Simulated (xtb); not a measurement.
C2H4AlBrN (charge −1): geometry relaxation (part 1 of 3)

- system: C2H4AlBrN, charge −1, SMILES N#C[CH2][AlH2-][Br]
- method: GFN-FF (xtb 6.7.1)

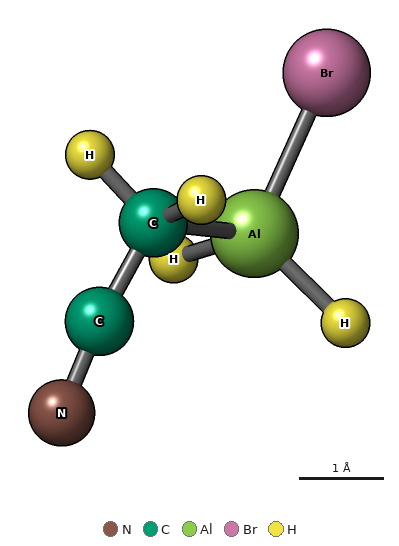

Figure 1. The input geometry (ball-and-stick view, seen at a tilt). Sticks mark near contacts. Bond lengths as drawn: Al–Br 2.12 Å, Al–C 2.12 Å, Al–H 1.55 Å, C–C 1.36 Å, C–H 1.12 to 1.14 Å and C–N 1.19 Å.

### Input file (struc.xyz)
```
9

N      0.25533    -0.39892     2.69366
C      0.07359     0.19823     1.67741
C     -0.03012     0.78361     0.45699
Al     0.00302    -0.73280    -1.03115
Br    -0.27645     0.28839    -2.87326
H     -0.96775     1.39047     0.43172
H      0.78303     1.57878     0.33080
H     -1.20683    -1.65090    -0.72744
H      1.37422    -1.44679    -0.99911
```

Machine: 1 thread of Intel Xeon @ 2.50GHz (Skylake/Cascade Lake), 189 GiB of memory available, shared host.

Run as:
```bash
xtb struc.xyz --gff -c -1 --uhf 0 --opt extreme > xtb.out
```

### What the program printed
```
* xtb version 6.7.1
   ID    Z sym.   atoms
    1    7 N      1
    2    6 C      2, 3
    3   13 Al     4
    4   35 Br     5
    5    1 H      6-9

           -------------------------------------------------
          |                Calculation Setup                |
           -------------------------------------------------

          program call               : xtb struc.xyz --gff -c -1 --uhf 0 --opt extreme
          coordinate file            : struc.xyz
          omp threads                :                     1

          ==================== Thresholds ====================
          CN  :   150.00000
          rep :   500.00000
          disp:  2500.00000
          HB1 :   250.00000
          HB2 :   450.00000

          Pauling EN used:
          Z : 1  EN :  2.20
          Z : 6  EN :  2.55
          Z : 7  EN :  3.04
          Z :13  EN :  1.61
          Z :35  EN :  2.96
          electric field strengths (au): 0.000

           -------------------------------------------------
          |           Force Field Initialization            |
           -------------------------------------------------

          distances ...
          ----------------------------------------
          generating topology and atomic info file ...
          pair mat ...
          computing topology distances matrix with Floyd-Warshall algo ...
          making topology EEQ charges ...
          #fragments for EEQ constrain: 1
          ----------------------------------------
          generating topology and atomic info file ...
          pair mat ...
          computing topology distances matrix with Floyd-Warshall algo ...
          making topology EEQ charges ...
          #fragments for EEQ constrain: 1
          rings ...
          # BATM   30
          # H in HB   2

  atom   neighbors  erfCN metchar sp-hybrid imet pi  qest     coordinates
    1  N       1    0.98   0.00         1    0    1  -0.478    0.482504   -0.753850    5.090280
    2  C       2    1.98   0.00         1    0    1   0.013    0.139065    0.374600    3.169845
    3  C       4    3.45   0.00         3    0    0  -0.044   -0.056919    1.480808    0.863586
    4  Al      4    3.49   0.14         3    1    0   0.104    0.005707   -1.384791   -1.948591
    5  Br      1    0.98   0.00         0    0    0  -0.359   -0.522415    0.544978   -5.429674
    6  H       1    0.97   0.01         0    0    0  -0.037   -1.828782    2.627607    0.815833
    7  H       1    0.96   0.01         0    0    0  -0.037    1.479712    2.983462    0.625121
    8  H       1    0.96   0.01         0    0    0  -0.081   -2.280578   -3.119749   -1.374662
    9  H       1    0.96   0.01         0    0    0  -0.081    2.596899   -2.734037   -1.888044

          #atoms :   9
          #bonds :   8
          #angl  :   13
          #tors  :   9
          #nmol  :   1
          #optfrag :   1
           -------------------------------------------------
          |                   G F N - F F                   |
          |          A general generic force-field          |
          |                  Version 1.0.3                  |
           -------------------------------------------------
          Number of HB bonds (bound hydrogen)     36
          Number of HB bonds (unbound hydrogen)   0
          Number of XB bonds                      10

 E+G (total)                   0 d,  0 h,  0 min,  0.000 sec
 distance/D3 list               ...        0 min,  0.000 sec (  0.849%)
 non bonded repulsion           ...        0 min,  0.000 sec ( 15.200%)
 dCN                            ...        0 min,  0.000 sec (  3.875%)
 EEQ energy and q               ...        0 min,  0.000 sec ( 14.357%)
 D3                             ...        0 min,  0.000 sec ( 12.761%)
 EEQ gradient                   ...        0 min,  0.000 sec (  2.307%)
 bonds                          ...        0 min,  0.000 sec ( 12.756%)
 bend and torsion               ...        0 min,  0.000 sec ( 13.941%)
 bonded ATM                     ...        0 min,  0.000 sec (  5.564%)
 HB/XB (incl list setup)        ...        0 min,  0.000 sec ( 13.812%)

         :::::::::::::::::::::::::::::::::::::::::::::::::::::
         ::                     SUMMARY                     ::
         :::::::::::::::::::::::::::::::::::::::::::::::::::::
         :: total energy              -2.382566932122 Eh    ::
         :: gradient norm              0.155901732703 Eh/a0 ::
         ::.................................................::
         :: bond energy               -1.270411877806 Eh    ::
         :: angle energy               0.001154686141 Eh    ::
         :: torsion energy             0.000002816464 Eh    ::
         :: repulsion energy           0.075110140310 Eh    ::
         :: electrostat energy        -1.184510295906 Eh    ::
         :: dispersion energy         -0.005017516962 Eh    ::
         :: HB energy                 -0.000000819631 Eh    ::
         :: XB energy                  0.000000000000 Eh    ::
         :: bonded atm energy          0.001105935270 Eh    ::
         :: external energy            0.000000000000 Eh    ::
         :: add. restraining           0.000000000000 Eh    ::
         :: total charge              -1.000000000000 e     ::
         :::::::::::::::::::::::::::::::::::::::::::::::::::::

      -----------------------------------------------------------
     |                   =====================                   |
     |                        A N C O P T                        |
     |                   =====================                   |
     |               Approximate Normal Coordinate               |
     |                Rational Function Optimizer                |
      -----------------------------------------------------------
      -----------------------------------------------------------
     |                   =====================                   |
     |                        A N C O P T                        |
     |                   =====================                   |
     |               Approximate Normal Coordinate               |
     |                Rational Function Optimizer                |
      -----------------------------------------------------------

          ...................................................
          :                      SETUP                      :
          :.................................................:
          :   optimization level           extreme          :
          :   max. optcycles                   200          :
          :   ANC micro-cycles                  20          :
          :   degrees of freedom                21          :
          :.................................................:
          :   RF solver                   davidson          :
          :   write xtbopt.log                true          :
          :   linear?                        false          :
          :   energy convergence         0.5000000E-07 Eh   :
          :   grad. convergence          0.5000000E-04 Eh/α :
          :   maxmium RF displ.          1.0000000          :
          :   Hlow (freq-cutoff)         0.1000000E-01      :
          :   Hmax (freq-cutoff)         5.0000000          :
          :   S6 in model hess.         20.0000000          :
          ...................................................

generating ANC from exact Hessian ...
Using GFN-FF Lindh-Hessian
 Shifting diagonal of input Hessian by    1.0219700136239735E-002
 Lowest  eigenvalues of input Hessian
    0.010000    0.000000    0.000000    0.000000    0.000000    0.000000
    0.000000    0.010274    0.012969    0.016418    0.018530    0.020800
    0.027948    0.036582    0.041135    0.101328    0.184490    0.197787
 Highest eigenvalues
    0.488413    0.652516    0.979406    1.181951    1.596590    2.802544

........................................................................
.............................. CYCLE    1 ..............................
........................................................................
     iter. time                 ...        0 min,  0.000 sec
 * total energy  :    -2.3825669 Eh     change        0.0000000E+00 Eh
   gradient norm :     0.1559017 Eh/α   predicted     0.0000000E+00 (   0.00%)
   displ. norm   :     0.3348465 α      lambda       -0.3553472E-01
   maximum displ.:     0.2360370 α      in ANC's #14, #13, #11, ...

........................................................................
.............................. CYCLE    2 ..............................
........................................................................
     iter. time                 ...        0 min,  0.000 sec
 * total energy  :    -2.4030607 Eh     change       -0.2049381E-01 Eh
   gradient norm :     0.0409502 Eh/α   predicted    -0.1975947E-01 (  -3.58%)
   displ. norm   :     0.1851572 α      lambda       -0.4485584E-02
   maximum displ.:     0.1179364 α      in ANC's #10, #3, #14, ...

........................................................................
.............................. CYCLE    3 ..............................
........................................................................
     iter. time                 ...        0 min,  0.000 sec
 * total energy  :    -2.4057613 Eh     change       -0.2700570E-02 Eh
   gradient norm :     0.0191608 Eh/α   predicted    -0.2319682E-02 ( -14.10%)
   displ. norm   :     0.1644260 α      lambda       -0.8585804E-03
   maximum displ.:     0.1237085 α      in ANC's #2, #3, #10, ...

........................................................................
.............................. CYCLE    4 ..............................
........................................................................
     iter. time                 ...        0 min,  0.000 sec
 * total energy  :    -2.4062000 Eh     change       -0.4387026E-03 Eh
   gradient norm :     0.0167310 Eh/α   predicted    -0.4408961E-03 (   0.50%)
   displ. norm   :     0.2379068 α      lambda       -0.1354335E-02
   maximum displ.:     0.1731874 α      in ANC's #3, #10, #7, ...

........................................................................
.............................. CYCLE    5 ..............................
........................................................................
     iter. time                 ...        0 min,  0.000 sec
 * total energy  :    -2.4064285 Eh     change       -0.2284610E-03 Eh
   gradient norm :     0.0209597 Eh/α   predicted    -0.7154970E-03 ( 213.18%)
   displ. norm   :     0.0955219 α      lambda       -0.8562921E-03
   maximum displ.:     0.0797520 α      in ANC's #2, #1, #10, ...

........................................................................
.............................. CYCLE    6 ..............................
........................................................................
     iter. time                 ...        0 min,  0.000 sec
 * total energy  :    -2.4069849 Eh     change       -0.5564444E-03 Eh
   gradient norm :     0.0121987 Eh/α   predicted    -0.4320533E-03 ( -22.35%)
   displ. norm   :     0.1450094 α      lambda       -0.3674143E-03
   maximum displ.:     0.0983811 α      in ANC's #2, #3, #7, ...

........................................................................
.............................. CYCLE    7 ..............................
........................................................................
     iter. time                 ...        0 min,  0.000 sec
 * total energy  :    -2.4072652 Eh     change       -0.2802742E-03 Eh
   gradient norm :     0.0078533 Eh/α   predicted    -0.1875715E-03 ( -33.08%)
   displ. norm   :     0.2364314 α      lambda       -0.3930024E-03
   maximum displ.:     0.1366724 α      in ANC's #3, #2, #7, ...

........................................................................
.............................. CYCLE    8 ..............................
........................................................................
     iter. time                 ...        0 min,  0.000 sec
 * total energy  :    -2.4075156 Eh     change       -0.2503618E-03 Eh
   gradient norm :     0.0033811 Eh/α   predicted    -0.2074846E-03 ( -17.13%)
   displ. norm   :     0.0967179 α      lambda       -0.7765845E-04
   maximum displ.:     0.0733236 α      in ANC's #3, #2, #7, ...

........................................................................
.............................. CYCLE    9 ..............................
........................................................................
     iter. time                 ...        0 min,  0.000 sec
 * total energy  :    -2.4075649 Eh     change       -0.4935003E-04 Eh
   gradient norm :     0.0024569 Eh/α   predicted    -0.3919080E-04 ( -20.59%)
   displ. norm   :     0.0460359 α      lambda       -0.2960095E-04
   maximum displ.:     0.0422270 α      in ANC's #3, #11, #5, ...

........................................................................
.............................. CYCLE   10 ..............................
........................................................................
     iter. time                 ...        0 min,  0.000 sec
 * total energy  :    -2.4075864 Eh     change       -0.2151360E-04 Eh
   gradient norm :     0.0018197 Eh/α   predicted    -0.1483266E-04 ( -31.05%)
   displ. norm   :     0.0654467 α      lambda       -0.2196334E-04
   maximum displ.:     0.0577985 α      in ANC's #3, #8, #11, ...

........................................................................
.............................. CYCLE   11 ..............................
........................................................................
     iter. time                 ...        0 min,  0.000 sec
 * total energy  :    -2.4076014 Eh     change       -0.1497330E-04 Eh
   gradient norm :     0.0019763 Eh/α   predicted    -0.1100066E-04 ( -26.53%)
   displ. norm   :     0.0101528 α      lambda       -0.5083712E-05
   maximum displ.:     0.0074415 α      in ANC's #7, #12, #5, ...

........................................................................
.............................. CYCLE   12 ..............................
........................................................................
     iter. time                 ...        0 min,  0.000 sec
 * total energy  :    -2.4076069 Eh     change       -0.5479812E-05 Eh
   gradient norm :     0.0007599 Eh/α   predicted    -0.2541559E-05 ( -53.62%)
   displ. norm   :     0.0218103 α      lambda       -0.3055425E-05
   maximum displ.:     0.0171815 α      in ANC's #3, #7, #2, ...
```

Timing: the xtb run behind this (9 atoms in its input) took 0.05 s of wall time on one thread of Intel Xeon at 2.5 GHz (Skylake/Cascade Lake). The machine was shared with other jobs.
